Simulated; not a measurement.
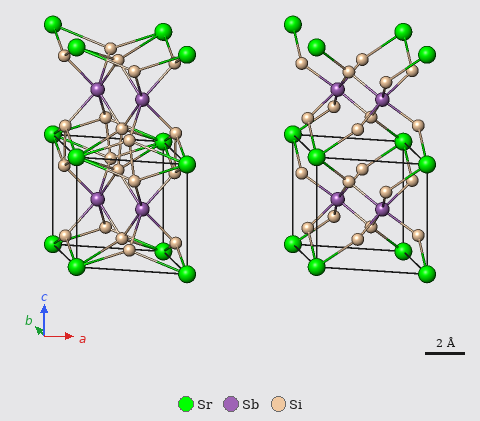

Two geometries of crystalline SrSi6Sb2 (a generated structure, set up in P-31m), drawn at one scale. One is the start of a relaxation, the other its converged end. The picture is a ball-and-stick view of the cell of the calculation, reduced to other axes, repeated 1 × 1 × 2 with one cell outlined, seen slightly off an axis. Lengths and directions refer to the drawn axes.

Method: DFT, PAW plane waves, PBE. Set-up: plane-wave cutoff 420 eV; k-point mesh 6 × 6 × 5; occupations fermi dirac; smearing width 0.1 eV; no spin polarisation; atoms relaxed in a fixed cell; force threshold 0.03 eV/Å; at most 80 steps.

Question: Which of the two is the end point?

Answer: The left one is the relaxed one. The start is a swapped structure. Over 7 accepted moves (8 points after the start) the energy falls by 1059 meV per atom. The largest force component goes from 3.8 to 0.0071 eV/Å. 1 step only repeated the SCF at the same geometry. The largest moves, 0.84 Å, are those of Si atoms. Sb and Sr stay in place. The cell stays as it was. Among the contacts that change: Si–Si 3.614 → 2.194 Å, Si–Sr 4.171 → 3.377 Å, Si–Si 3.065 → 3.729 Å, Si–Sr 2.800 → 3.116 Å. New bonds form: Si–Si (3.61 → 2.19 Å), Si–Sr (4.17 → 3.38 Å). Among the angles between lasting bonds that change: Si–Sb–Si 96.3° → 134.0°, Si–Sb–Si 169.9° → 145.4°, Sr–Si–Sb 126.9° → 107.7°. The space group stays P-31m (No. 162).

The run behind this (9 atoms in its input) took 73 s (wall time) on 2 threads of Intel Xeon 6975P-C (Granite Rapids), with a peak memory of 0.67 GiB. Command: `dft run input.yaml --threads 2 --pin off --max-ram 2560MiB --backend cpu --events-out ev --progress --plain --runs-dir out`. The host was shared with other jobs. The program was a development build.
